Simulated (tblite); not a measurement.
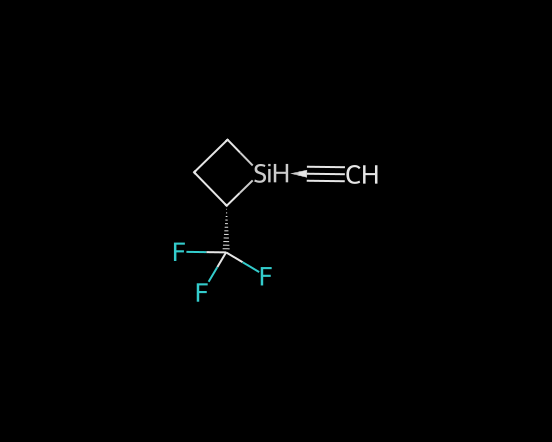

The picture comes from a calculation with tblite.

Transcribe the drawing into SMILES.

Answer. C#C[Si@@H]1CC[C@H]1C(F)(F)F

What is the molecular formula?

Answer. C6H7F3Si.

An optimisation with GFN2-xTB gave a structure of which point group?

Answer. C1.

Cost: the GFN2-xTB harmonic vibrations run behind this (17 atoms in its input) needed 1.2 s of wall time on one thread of Arm Neoverse N1, with a peak memory of 0.18 GiB. The host was shared, so the time is rough.
